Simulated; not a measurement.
# TiSi (model cell, started as layered BN type): from the cell to its phonons, part 2 of 2

How does TiSi (model cell, started as layered BN type) vibrate, and is this structure a minimum?

DFT PBEsol, scalar-relativistic, plane waves, PAW.

So far. Step 3 (Tight relaxation): The forces vanish by symmetry and the pressure is -0.007 GPa, within the tolerances set. The cell now holds 20.05 Å³/atom. The relaxed cell has a = 4.346, c = 4.903 Å (conventional setting).

The structure was built from a prototype and need not be the compound's stable phase.

**4. Linear response at the zone centre**

The zone centre comes first: it holds the modes that light can see, as far as symmetry allows. No field response is asked, since the mesh shows no gap.

Input file input.yaml:

```yaml
crystal:
  lattice:
    - [4.3456968558, 0.0, 0.0]
    - [-2.1728484279, 3.7634838742, 0.0]
    - [0.0, 0.0, 4.9033771216]
  atoms:
    - { symbol: Ti, position: [0.3333333333, 0.6666666667, 0.25] }
    - { symbol: Ti, position: [0.6666666667, 0.3333333333, 0.75] }
    - { symbol: Si, position: [0.6666666667, 0.3333333333, 0.25] }
    - { symbol: Si, position: [0.3333333333, 0.6666666667, 0.75] }
kpoints:
  mp_grid: { grid: [12, 12, 8] }
hamiltonian:
  xc: pbesol
scf:
  occupations: { method: methfessel_paxton, width: 0.2 }
output:
  eigenvalues: true
phonons:
  method: dfpt
```

Command:

```console
$ dft run input.yaml --threads 4 --pin off --max-ram 7168MiB --backend cpu --events-out ev --progress --plain --runs-dir out
```

Numbers of over 12 decimals in the logs are rounded to 6 here.

Log:

```text
zone centre: on kpoints.mp_grid the ground state, and the responses unless they are solved on pairs of k-points, stand on 215 of the mesh's 1152 k-points, reduced under 4 symmetry operations, with k and −k counted as one. Each operation leaves every solved displacement unchanged or reverses it
[...]
Crystal: 4 atoms, lattice volume = 80.195 Å³
Basis set: ecut = 420 eV, 1547 PW (Γ), exchange–correlation on 60×60×72 points (8 copies of the dense FFT grid, shifted against one another)
Bands: 20, of which v1, the nominal top of the filled ones, is band 16 counted from 1 (15 counted from 0)
Symmetry: 24 space group operations
k-points: 215 of 1152 (irreducible under 4 space group operations, time reversal used)
[...]
SCF iter   1: F=—  HF=-6191.038151 eV  |F-HF|=—  |Δ(HF+E_count)|=         —  Δρ=7.45e-3  dr2=3.69e-2  ethr=1.77e-3  ⟨swp⟩=5.0  Hψ=19767  notcnv=0
[...]
SCF iter  10: F=-6191.025952 eV  HF=-6191.025952 eV  |F-HF|=9.09e-13  |Δ(HF+E_count)|=  1.73e-11  S|Δr|=    0.00e0  Δρ=6.89e-8  dr2=4.36e-12  ethr=1.00e-12  ⟨swp⟩=5.5  Hψ=17948  notcnv=0
SCF 1 converged in 10 iterations: F = -6191.025952 eV  dr2 = 4.36e-12
[...]
DFPT response loops at Γ: preconditioner auto → Kerker (q_TF=auto, 2.341 Å⁻¹) (partly filled bands, converged f_vac=0.000); β = 1.00, the filter's whole step (`scf.mixing.beta` (0.50) is not read by the response loops under this deck's `scf.mixing.preconditioner`; to damp them name `kerker` or `kerker_dos`, under which they read `scf.mixing.beta`, and type it under 1.00, their step now; both keys bind the ground state too); Broyden in place of MSR1
SCF converged after 10 iterations
[...]
Free energy (F): -6191.025952 eV
[...]
Internal energy: -6191.031068 eV  (E = F + TS)
E sigma→0 (E₀):  -6191.027231 eV
Entropy (-TS):   0.005117 eV (1.279 meV/atom)
Fermi energy:    7.901991 eV
[...]
--- Band table (eV; the first three rows and the last of 215) ---
  k-point 0: bands = [... 12 lower, 6.3168, 6.7998, 6.7998, 8.1143, 8.1143, 8.7270, 9.8731, 9.8731]
  k-point 1: bands = [... 12 lower, 6.2876, 6.6803, 6.6803, 8.3124, 8.3124, 8.4836, 9.9265, 9.9265]
  k-point 2: bands = [... 12 lower, 6.2242, 6.4618, 6.4618, 7.8383, 8.7523, 8.7523, 10.0103, 10.0103]
  k-point 214: bands = [... 12 lower, 6.1174, 6.1174, 7.1748, 7.1748, 8.6337, 8.6337, 9.6544, 9.6544]
--- Phonons (Γ-DFPT): 4 representative perturbations + reference, on 215 of 1152 k-points (Σ response iterations 12) ---
  k mesh reduced under 4 symmetry operations, with k and −k counted as one. Each operation leaves every solved displacement unchanged or reverses it
  ASR residual: 2.093e-5 → 0.000e0 eV/Å²; symmetrization residual: 4.081e-6 eV/Å²
  ASR residual per site (eV/Å²): 2.09e-5 2.09e-5 5.62e-6 5.62e-6
  Γ frequencies (cm⁻¹): 0.00 0.00 0.00 114.83 164.07 164.07 335.15 335.15 359.24 359.24 430.56 442.72
  non-analytic LO–TO correction: not included (Born effective charges unavailable; polar crystals: no LO–TO splitting at Γ)
```

It took 35 s on 4 threads of Arm Neoverse V2, shared host; peak memory 1.5 GiB.

The column dr2 measures how far the density is from self-consistency, as an energy; F and HF (Harris–Foulkes) agree once it is small.

This step gave:

```
sum-rule residual before enforcement                    : 2.09e-5 eV/Å²
point group                                             : 6/mmm
highest optical mode at the zone centre (no LO-TO term) : 442.7 cm⁻¹
lowest optical zone-centre mode                         : 114.8 cm⁻¹
```

Patterns of degenerate modes are one choice out of their space. The modes at Γ (shares of kinetic energy by element, %):

| mode | frequency (cm⁻¹) | symmetry | Ti % | Si % |
| --- | --- | --- | --- | --- |
| 1 | 0.0 | acoustic | 63 | 37 |
| 2 | 0.0 | acoustic | 63 | 37 |
| 3 | 0.0 | acoustic | 63 | 37 |
| 4 | 114.8 | B1g | 65 | 35 |
| 5 | 164.1 | E2g | 66 | 34 |
| 6 | 164.1 | E2g | 66 | 34 |
| 7 | 335.1 | E2g | 34 | 66 |
| 8 | 335.1 | E2g | 34 | 66 |
| 9 | 359.2 | E1u | 37 | 63 |
| 10 | 359.2 | E1u | 37 | 63 |
| 11 | 430.6 | A2u | 37 | 63 |
| 12 | 442.7 | B1g | 35 | 65 |

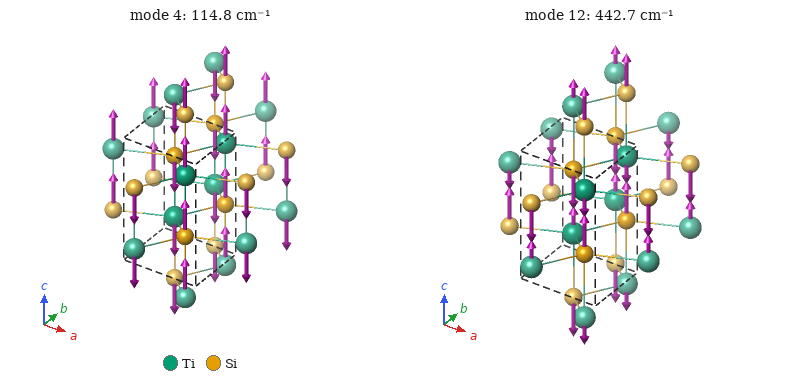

Displacement patterns of modes 4 and 12 at Γ; arrows are exaggerated. 1×2×1 cells are drawn. Some periodic images of atoms are drawn too.

Before it was imposed, the acoustic sum rule was missed by 2.1e-5 eV/Å². Small misses are needed for a sound result but don't prove that mesh and cutoff are converged. The lowest optical mode is real, 115 cm⁻¹.

**5. Phonons on a q mesh**

Stability and thermal properties need the whole zone. Linear response on a 3×3×2 q mesh gives force constants as far as a supercell of that size would.

input.yaml, as its differences from that of step 4:

```diff
@@ -20 +20,9 @@
   method: dfpt
+  qmesh: [3, 3, 2]
+  temperatures: { t_max: 1000, t_step: 50 }
+  qpath:
+    path:
+      - [[0.0, 0.0, 0.0], [0.5, 0.0, 0.0], [0.33333333, 0.33333333, 0.0], [0.0, 0.0, 0.0], [0.0, 0.0, 0.5], [0.5, 0.0, 0.5], [0.33333333, 0.33333333, 0.5], [0.0, 0.0, 0.5]]
+      - [[0.5, 0.0, 0.5], [0.5, 0.0, 0.0]]
+      - [[0.33333333, 0.33333333, 0.5], [0.33333333, 0.33333333, 0.0]]
+    npoints: 10
```

Log:

```text
Warning: phonons: the dynamical matrix that this run interpolates holds no multipole term above the dipole-dipole one, and a site of this crystal is no centre of inversion, so its interpolated transverse optical and acoustic branches and sound speeds can stay off near Gamma, and the density of states and the thermodynamics with them. What a run solves at a wave vector of phonons.qpoints, Gamma apart, where the deck admits one, is free of this, and under fd what a larger phonons.supercell samples
[...]
Crystal: 4 atoms, lattice volume = 80.195 Å³
Basis set: ecut = 420 eV, 1547 PW (Γ), exchange–correlation on 60×60×72 points (8 copies of the dense FFT grid, shifted against one another)
Bands: 20, of which v1, the nominal top of the filled ones, is band 16 counted from 1 (15 counted from 0)
Symmetry: 24 space group operations
k-points: 95 of 1152
[...]
SCF iter   1: F=—  HF=-6191.038154 eV  |F-HF|=—  |Δ(HF+E_count)|=         —  Δρ=7.45e-3  dr2=3.69e-2  ethr=1.77e-3  ⟨swp⟩=5.0  Hψ=8743  notcnv=0
[...]
SCF iter  10: F=-6191.025952 eV  HF=-6191.025952 eV  |F-HF|=2.73e-12  |Δ(HF+E_count)|=  1.82e-11  S|Δr|=    0.00e0  Δρ=6.87e-8  dr2=4.33e-12  ethr=1.00e-12  ⟨swp⟩=5.4  Hψ=7894  notcnv=0
SCF 1 converged in 10 iterations: F = -6191.025952 eV  dr2 = 4.33e-12
[...]
SCF iter   3: F=-6191.025952 eV  HF=-6191.025952 eV  |F-HF|=1.82e-12  |Δ(HF+E_count)|=  5.46e-12  S|Δr|=    0.00e0  Δρ=8.05e-8  dr2=4.37e-12  ethr=1.00e-12  ⟨swp⟩=2.1  Hψ=3835  notcnv=0
SCF 2 converged in 3 iterations: F = -6191.025952 eV  dr2 = 4.37e-12
phonons: the bands overlap, so this run is a metal and interpolates without the dipole-dipole term. If the crystal is really an insulator or semiconductor, its LO-TO splitting is missing
NSCF: frozen V_eff on 95 k-points
WARN: eigensolver did not converge in 4 slots of this pass, the one above among them; of largest residual over every band (k=20): 1 band(s) unlocked (lowest unlocked band 19, counted from 0; max residual 4.26e-3 eV among the unlocked bands, 4.26e-3 eV over every band); of lowest unlocked band (k=15): band 19
[...]
DFPT response loops at q = (0, 0, 0) (fractional): preconditioner auto → Kerker (q_TF=auto, 2.341 Å⁻¹) (partly filled bands, converged f_vac=0.000); β = 1.00, the filter's whole step (`scf.mixing.beta` (0.50) is not read by the response loops under this deck's `scf.mixing.preconditioner`; to damp them name `kerker` or `kerker_dos`, under which they read `scf.mixing.beta`, and type it under 1.00, their step now; both keys bind the ground state too); Broyden in place of MSR1
[...]
SCF converged after 10 iterations
[...]
Free energy (F): -6191.025952 eV
[...]
Internal energy: -6191.031068 eV  (E = F + TS)
E sigma→0 (E₀):  -6191.027231 eV
Entropy (-TS):   0.005117 eV (1.279 meV/atom)
Fermi energy:    7.901991 eV
[...]
--- Band table (eV; the first three rows and the last of 95) ---
  k-point 0: bands = [... 12 lower, 6.3168, 6.7998, 6.7998, 8.1143, 8.1143, 8.7270, 9.8731, 9.8731]
  k-point 1: bands = [... 12 lower, 6.2876, 6.6803, 6.6803, 8.3124, 8.3124, 8.4836, 9.9265, 9.9265]
  k-point 2: bands = [... 12 lower, 6.2242, 6.4618, 6.4618, 7.8383, 8.7523, 8.7523, 10.0103, 10.0103]
  k-point 94: bands = [... 12 lower, 5.8905, 5.8905, 7.3233, 7.3233, 8.3947, 8.3947, 9.8227, 9.8227]
--- Phonons (Γ-DFPT): 4 representative perturbations + reference (Σ response iterations 12) ---
  ASR residual: 2.879e-5 → 0.000e0 eV/Å²; symmetrization residual: 5.099e-6 eV/Å²
  ASR residual per site (eV/Å²): 2.88e-5 2.88e-5 7.09e-6 7.09e-6
[...]
--- Phonons (arbitrary-q DFPT): 6 irreducible q on the 3×3×2 mesh ---
  q = [0.0000, 0.0000, 0.0000] (star 1, of the zone-centre solve; hermiticity 7.91e-7, symmetrization 2.30e-13): 0.00 0.00 0.00 114.83 164.07 164.07 335.15 335.15 359.24 359.24 430.56 442.72
  q = [0.0000, 0.0000, -0.5000] (star 1, 4 solved perturbations in 620 linear systems a pass and spin channel, the states on 215 of 1152 k-point pairs; hermiticity 7.33e-7, symmetrization 3.68e-11): 94.37 94.37 94.37 94.37 285.88 285.88 347.34 347.34 347.34 347.34 357.36 357.36
  q = [0.0000, 0.3333, 0.0000] (star 6, 6 solved perturbations on 390 of 1152 k-point pairs; hermiticity 6.21e-7, symmetrization 5.61e-14): -21.52 61.51 107.09 155.58 161.19 203.86 320.59 337.27 341.47 372.64 440.03 444.25
[...]
sum rule: each row above includes the acoustic sum rule's correction from the zone centre's row sums; it moved no ω² by more than (0.40 cm⁻¹)²
  mesh force constants: q→R imaginary residual 0.00e0; ASR residual 2.879e-5 → 0.000e0 eV/Å²; symmetrization residual 1.421e-14 eV/Å²
  interpolated dispersion: 93 rows × 12 modes
  density of states and harmonic sums: on the 18×18×14 q-mesh, interpolated from the force constants of a 3×3×2 supercell (no non-analytic term)
  largest difference from the sums on the solved wave vectors: F 9.81e-2 eV, S 1.32e-4 and C_V 3.35e-5 eV/K
  zero-point energy: 0.191659 eV/cell   skipped modes (ω ≤ 0): 43, of them read as no rigid motion or as one in doubt: 40 (1.104e-1 modes/cell left out, lowest -21.66 cm⁻¹)   left out of the sums: 9.26e-3 of the cell's modes: C_V's classical limit lies that fraction below 3 k_B per atom; for a crystal, a wire or a layer, F and S can be off by more, and a phonons.interpolated_qmesh denser along its periods is the remedy for the sampling
```

Wall time 4.6 min (4 threads); peak memory 1.8 GiB.

This step gave:

| Property | Result |
| --- | --- |
| sum-rule residual before enforcement | 2.88e-5 eV/Å² |
| lowest frequency on the path | -21.65 cm⁻¹ |
| highest frequency on the path or at a solved wavevector | 447.8 cm⁻¹ |
| lowest mode on the q mesh (acoustic modes at Γ apart) | -21.52 cm⁻¹ |

Frequencies (cm⁻¹) solved at each irreducible wavevector; negative means imaginary. Frequencies by wavevector, by row:

| q in reciprocal lattice units | star | mode 1 | mode 2 | mode 3 | mode 4 | mode 10 | mode 11 | mode 12 |
| --- | --- | --- | --- | --- | --- | --- | --- | --- |
| 0 0 0 | 1 | 0 | 0 | 0 | 114.8 | 359.2 | 430.6 | 442.7 |
| 0 0 -0.5 | 1 | 94.4 | 94.4 | 94.4 | 94.4 | 347.3 | 357.4 | 357.4 |
| 0 0.3333 0 | 6 | -21.5 | 61.5 | 107.1 | 155.6 | 372.6 | 440 | 444.2 |
| 0 0.3333 -0.5 | 6 | 88.3 | 88.3 | 173.5 | 173.5 | 357.4 | 361.6 | 361.6 |
| 0.3333 0.3333 0 | 2 | 46.3 | 91 | 91 | 128 | 373.5 | 444.8 | 444.8 |
| 0.3333 0.3333 -0.5 | 2 | 64.7 | 64.7 | 230 | 230 | 362.7 | 363.2 | 363.2 |

Interpolated from a 3×3×2 q mesh. The phonon branches at the labelled points (cm⁻¹):

| point | branch 1 | branch 2 | branch 3 | branch 4 | branch 9 | branch 10 | branch 11 | branch 12 |
| --- | --- | --- | --- | --- | --- | --- | --- | --- |
| Γ | 0 | 0 | 0 | 115 | 359 | 359 | 431 | 443 |
| M | -22 | 74 | 103 | 153 | 343 | 376 | 440 | 448 |
| K | 46 | 91 | 91 | 128 | 350 | 374 | 445 | 445 |
| Γ | 0 | 0 | 0 | 115 | 359 | 359 | 431 | 443 |
| A | 94 | 94 | 94 | 94 | 347 | 347 | 357 | 357 |
| L | 88 | 88 | 203 | 203 | 360 | 360 | 363 | 363 |
| H | 65 | 65 | 230 | 230 | 363 | 363 | 363 | 363 |
| A | 94 | 94 | 94 | 94 | 347 | 347 | 357 | 357 |
| jump to L | 88 | 88 | 203 | 203 | 360 | 360 | 363 | 363 |
| M | -22 | 74 | 103 | 153 | 343 | 376 | 440 | 448 |
| jump to H | 65 | 65 | 230 | 230 | 363 | 363 | 363 | 363 |
| K | 46 | 91 | 91 | 128 | 350 | 374 | 445 | 445 |

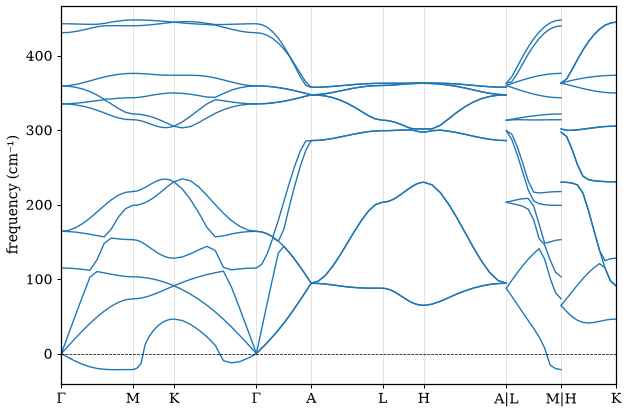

Phonon branches along the path.

The phonon density of states has structure finer than the step of the table below, so its rows give means over 25 cm⁻¹, whole bins alone (the curve runs from -22.5 to 448 cm⁻¹). Peaks (cm⁻¹: height): 147.5: 0.0332, 202.5: 0.0345, 287.5: 0.0190, 312.5: 0.0562, 347.5: 0.0841, 367.5: 0.0819, 437.5: 0.0478.

Tetrahedra on a 18×18×14 mesh, mean over bins of 5 cm-1. Interpolated from a 3×3×2 q mesh. Phonon density of states against wavenumber; means over each step:

| wavenumber (cm⁻¹) | phonon density of states (1/cm⁻¹/cell) |
| --- | --- |
| 0 | 0.00495 |
| 25 | 0.0127 |
| 50 | 0.0156 |
| 75 | 0.0162 |
| 100 | 0.0214 |
| 125 | 0.0289 |
| 150 | 0.0305 |
| 175 | 0.0230 |
| 200 | 0.0323 |
| 225 | 0.0251 |
| 250 | 0.00902 |
| 275 | 0.0116 |
| 300 | 0.0240 |
| 325 | 0.0492 |
| 350 | 0.0666 |
| 375 | 0.0483 |
| 400 | 0.0164 |
| 425 | 0.0278 |

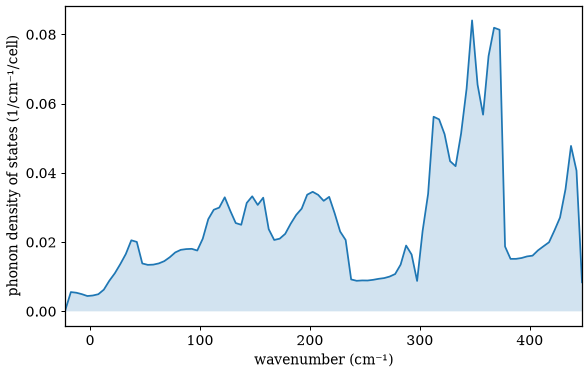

Phonon density of states against wavenumber.

The partial phonon density of states has structure finer than the step of the table below, so its rows give means over 25 cm⁻¹, whole bins alone (the curve runs from -31.6 to 471 cm⁻¹). Peaks (cm⁻¹: height): Si 123.3: 0.0116, 316.2: 0.0459, 347.8: 0.0504, 366.8: 0.0611, 385.7: 0.0178, 411.0: 0.0180, 439.5: 0.0280; Ti 37.9: 0.0160, 126.5: 0.0219, 208.7: 0.0314, 259.3: 0.0155, 290.9: 0.0219, 347.8: 0.0258, 439.5: 0.0163.

Phonopy on the run's constants, 15x15x11 mesh, Gaussian sigma 3.6 cm-1. Interpolated from a 3×3×2 q mesh. Table of partial phonon density of states by wavenumber; means over each step; values in 1/cm⁻¹/cell:

| wavenumber (cm⁻¹) | Si | Ti |
| --- | --- | --- |
| 0 | 0.00149 | 0.00239 |
| 25 | 0.00501 | 0.00807 |
| 50 | 0.00602 | 0.0100 |
| 75 | 0.00578 | 0.00998 |
| 100 | 0.00762 | 0.0136 |
| 125 | 0.0103 | 0.0195 |
| 150 | 0.00948 | 0.0192 |
| 175 | 0.00684 | 0.0167 |
| 200 | 0.00719 | 0.0260 |
| 225 | 0.00346 | 0.0203 |
| 250 | 0.00294 | 0.00885 |
| 275 | 0.00112 | 0.00627 |
| 300 | 0.0166 | 0.0103 |
| 325 | 0.0375 | 0.0113 |
| 350 | 0.0456 | 0.0222 |
| 375 | 0.0331 | 0.0137 |
| 400 | 0.0120 | 0.00492 |
| 425 | 0.0175 | 0.00955 |
| 450 | 0.00953 | 0.00560 |

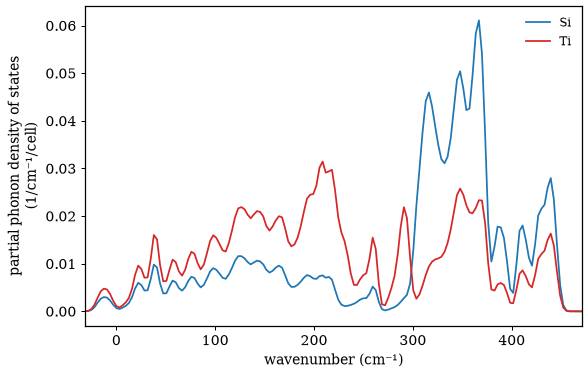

Partial phonon density of states against wavenumber.

Symmetry leaves 6 wavevectors to solve. The lowest mode among them, the acoustic zeros apart, lies at q = (0, 0.333, 0) and is imaginary, 21.5i cm⁻¹, so the energy falls along it.

**6. Isotope substitution, element Si, natural mass 28.085 amu**

An isotope changes the mass and not the force constants, so no new electronic calculation is needed; the shifts show which modes move this element.

The same force constants with the mass of Si changed from 28.085 to 29.974 u (phonopy, no LO-TO term). Both lists are sorted by frequency; levels can cross, so a row need not hold one and the same mode. Modes under 3 cm⁻¹ are left out. Isotope shifts, by row, the first 40 of 45 rows:

| q | rank | natural mass (cm⁻¹) | changed mass (cm⁻¹) |
| --- | --- | --- | --- |
| 0 0 0 | 4 | 114.8 | 113.5 |
| 0 0 0 | 5 | 164.1 | 162.2 |
| 0 0 0 | 6 | 164.1 | 162.2 |
| 0 0 0 | 7 | 335.1 | 328.2 |
| 0 0 0 | 8 | 335.1 | 328.2 |
| 0 0 0 | 9 | 359.2 | 352 |
| 0 0 0 | 10 | 359.2 | 352 |
| 0 0 0 | 11 | 430.6 | 421.9 |
| 0 0 0 | 12 | 442.7 | 433.6 |
| 0 0 -0.5 | 1 | 94.37 | 93.25 |
| 0 0 -0.5 | 2 | 94.37 | 93.25 |
| 0 0 -0.5 | 3 | 94.37 | 93.25 |
| 0 0 -0.5 | 4 | 94.37 | 93.25 |
| 0 0 -0.5 | 5 | 285.9 | 285.7 |
| 0 0 -0.5 | 6 | 285.9 | 285.7 |
| 0 0 -0.5 | 7 | 347.3 | 340.3 |
| 0 0 -0.5 | 8 | 347.3 | 340.3 |
| 0 0 -0.5 | 9 | 347.3 | 340.3 |
| 0 0 -0.5 | 10 | 347.3 | 340.3 |
| 0 0 -0.5 | 11 | 357.4 | 346.1 |
| 0 0 -0.5 | 12 | 357.4 | 346.1 |
| 0 0.3333 0 | 1 | -21.52 | -21.24 |
| 0 0.3333 0 | 2 | 61.5 | 60.74 |
| 0 0.3333 0 | 3 | 107.1 | 105.8 |
| 0 0.3333 0 | 4 | 155.6 | 153.9 |
| 0 0.3333 0 | 5 | 161.2 | 159.6 |
| 0 0.3333 0 | 6 | 203.9 | 202.6 |
| 0 0.3333 0 | 7 | 320.6 | 312.2 |
| 0 0.3333 0 | 8 | 337.3 | 329.7 |
| 0 0.3333 0 | 9 | 341.5 | 334.2 |
| 0 0.3333 0 | 10 | 372.6 | 365.4 |
| 0 0.3333 0 | 11 | 440 | 431.2 |
| 0 0.3333 0 | 12 | 444.2 | 435.4 |
| 0 0.3333 -0.5 | 1 | 88.31 | 87.23 |
| 0 0.3333 -0.5 | 2 | 88.31 | 87.23 |
| 0 0.3333 -0.5 | 3 | 173.5 | 172 |
| 0 0.3333 -0.5 | 4 | 173.5 | 172 |
| 0 0.3333 -0.5 | 5 | 295.9 | 295.7 |
| 0 0.3333 -0.5 | 6 | 295.9 | 295.7 |
| 0 0.3333 -0.5 | 7 | 327.1 | 319.3 |

A mode of this element alone would shift by -3.20 %. The highest zone-centre frequency without the field goes from 442.7 to 433.6 cm⁻¹ (-2.1 %). The product of the frequency ratios over all optical modes at Γ is 0.853; the product rule, (m/m′)^(3k/2) (M′/M)^(3/2) with k = 2 such atoms and M the mass of the cell, gives 0.853.

**7. Isotope substitution, element Ti, natural mass 47.867 amu**

The same for Ti, from 47.87 to 49.94 u.

The same force constants with the mass of Ti changed from 47.867 to 49.945 u (phonopy, no LO-TO term). Both lists are sorted by frequency; levels can cross, so a row need not hold one and the same mode. Modes under 3 cm⁻¹ are left out. Isotope shifts, by row, the first 40 of 45 rows:

| q | rank | natural mass (cm⁻¹) | changed mass (cm⁻¹) |
| --- | --- | --- | --- |
| 0 0 0 | 4 | 114.8 | 113.2 |
| 0 0 0 | 5 | 164.1 | 161.8 |
| 0 0 0 | 6 | 164.1 | 161.8 |
| 0 0 0 | 7 | 335.1 | 332.8 |
| 0 0 0 | 8 | 335.1 | 332.8 |
| 0 0 0 | 9 | 359.2 | 356.5 |
| 0 0 0 | 10 | 359.2 | 356.5 |
| 0 0 0 | 11 | 430.6 | 427.2 |
| 0 0 0 | 12 | 442.7 | 439.4 |
| 0 0 -0.5 | 1 | 94.37 | 93.08 |
| 0 0 -0.5 | 2 | 94.37 | 93.08 |
| 0 0 -0.5 | 3 | 94.37 | 93.08 |
| 0 0 -0.5 | 4 | 94.37 | 93.08 |
| 0 0 -0.5 | 5 | 285.9 | 279.9 |
| 0 0 -0.5 | 6 | 285.9 | 279.9 |
| 0 0 -0.5 | 7 | 347.3 | 344.7 |
| 0 0 -0.5 | 8 | 347.3 | 344.7 |
| 0 0 -0.5 | 9 | 347.3 | 344.7 |
| 0 0 -0.5 | 10 | 347.3 | 344.7 |
| 0 0 -0.5 | 11 | 357.4 | 357.3 |
| 0 0 -0.5 | 12 | 357.4 | 357.3 |
| 0 0.3333 0 | 1 | -21.52 | -21.24 |
| 0 0.3333 0 | 2 | 61.5 | 60.69 |
| 0 0.3333 0 | 3 | 107.1 | 105.7 |
| 0 0.3333 0 | 4 | 155.6 | 153.4 |
| 0 0.3333 0 | 5 | 161.2 | 158.8 |
| 0 0.3333 0 | 6 | 203.9 | 200.3 |
| 0 0.3333 0 | 7 | 320.6 | 319.4 |
| 0 0.3333 0 | 8 | 337.3 | 335.2 |
| 0 0.3333 0 | 9 | 341.5 | 339.1 |
| 0 0.3333 0 | 10 | 372.6 | 369.6 |
| 0 0.3333 0 | 11 | 440 | 436.6 |
| 0 0.3333 0 | 12 | 444.2 | 440.8 |
| 0 0.3333 -0.5 | 1 | 88.31 | 87.12 |
| 0 0.3333 -0.5 | 2 | 88.31 | 87.12 |
| 0 0.3333 -0.5 | 3 | 173.5 | 170.7 |
| 0 0.3333 -0.5 | 4 | 173.5 | 170.7 |
| 0 0.3333 -0.5 | 5 | 295.9 | 289.7 |
| 0 0.3333 -0.5 | 6 | 295.9 | 289.7 |
| 0 0.3333 -0.5 | 7 | 327.1 | 325.5 |

A mode of this element alone would shift by -2.10 %. The highest zone-centre frequency without the field goes from 442.7 to 439.4 cm⁻¹ (-0.7 %). The product of the frequency ratios over all optical modes at Γ is 0.917; the product rule, (m/m′)^(3k/2) (M′/M)^(3/2) with k = 2 such atoms and M the mass of the cell, gives 0.917.

**8. Results**

```yaml
space_group_after_relaxation_within_0p01_a: P6_3/mmc
volume_per_atom: 20.0 Å³
electronic_character: no gap on this mesh
highest_optical_mode_at_the_zone_centre_no_lo_to_term: 443 cm⁻¹
lowest_optical_zone_centre_mode: 115 cm⁻¹
lowest_mode_on_the_q_mesh_acoustic_modes_at_gamma_apart: -21.5 cm⁻¹
highest_frequency_on_the_path_or_at_a_solved_wavevector: 448 cm⁻¹
imaginary_modes_on_the_3x3x2_q_mesh: yes
```

What this shows: Modes are clearly imaginary (beyond 10i cm⁻¹) at 1 of the 6 irreducible wavevectors, most at q = (0, 0.333, 0) (21.5i cm⁻¹), so this structure is not a minimum of the energy. The optical modes at Γ span 115 to 443 cm⁻¹. The highest mode in this list at Γ, 442.7 cm⁻¹, has its largest share on Si (65 % of the kinetic energy). With no gap, or one that is small against the smearing, the frequencies hang on the k mesh and the smearing, most of all near Kohn anomalies. A phonon run warned that its eigensolver left some bands unconverged in a pass. The starting cell was built on a prototype and not taken from a measurement, so the phase need not exist. These are harmonic frequencies at zero temperature: anharmonic shifts, linewidths and thermal expansion are left out.

[Logs are printed without paths, hosts, clocks, repeated set-up lines and the standing remarks that a program may print on its own settings, such as how far it seeks lower states.]

[Hosts, paths, dates, database ids (printed as entryN), source tags and the programs' standing remarks are cut or masked in the printed files.]
